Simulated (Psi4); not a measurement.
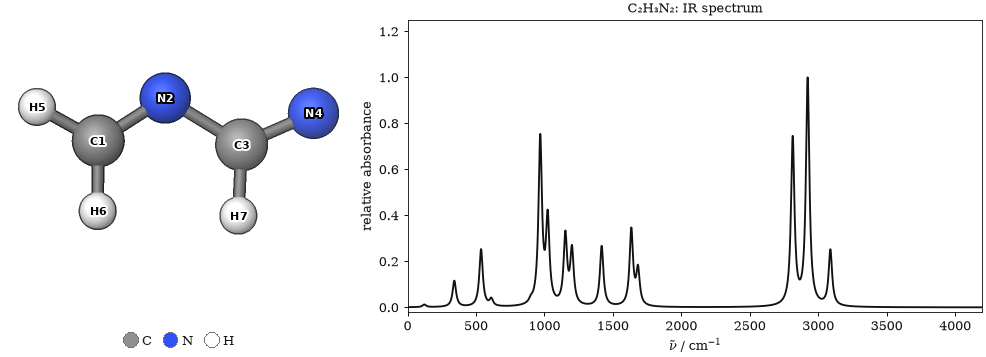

Infrared spectrum of C₂H₃N₂, SMILES C=NC=[N], doublet. Unscaled harmonic wavenumbers and double-harmonic intensities, PBE/def2-SVP, Psi4 1.11, at a geometry relaxed at this level, isolated molecule. Lorentzian lines of 30 cm⁻¹ full width. Close modes add up in the curve.

### Which is the highest mode?

3089.1 cm⁻¹ (10.6 km/mol).

### Which lines are the most intense?

2923.2 cm⁻¹ (43.0 km/mol), 2814.0 cm⁻¹ (31.7 km/mol) and 969.7 cm⁻¹ (31.6 km/mol).

Caveats: double-zeta basis; one conformer of a flexible molecule.

The Psi4 run behind this (7 atoms in its input) needed 6.9 min of wall time on one thread of Intel Xeon Platinum 8375C (Ice Lake). The host was shared with other jobs, which can slow a run.
